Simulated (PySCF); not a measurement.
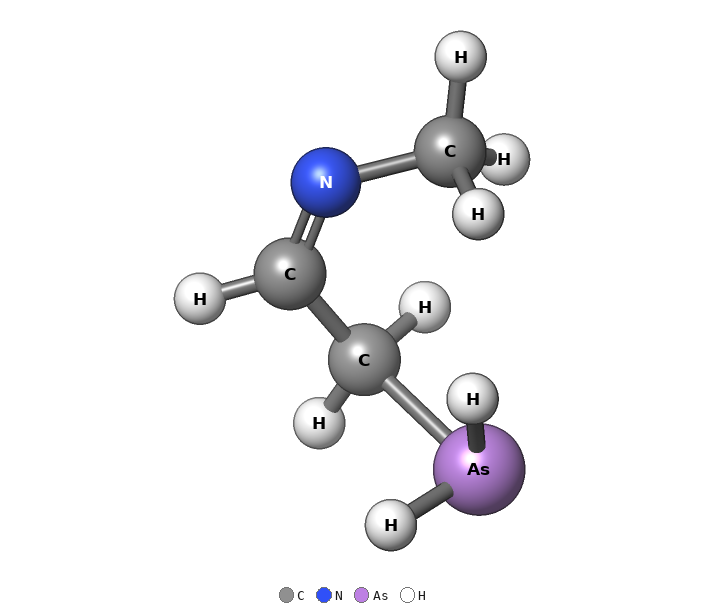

Geometry: a frame of a GFN2-xTB molecular-dynamics simulation, not a minimum. Properties computed with PBE0/pcSseg-1, gas phase (PySCF 2.14.0).

What does the calculation give?

The species is C₃H₈AsN (`C/N=C\C[AsH2]`).
- dipole moment: 1.78 D
- HOMO energy (Kohn–Sham orbital): −6.86 eV
- LUMO energy (Kohn–Sham orbital): −0.42 eV
- HOMO–LUMO gap: 6.44 eV

Cost: the PBE0/pcSseg-1 NMR shielding run behind this (13 atoms in its input) took 38 s (wall time) on one thread (processor not recorded).
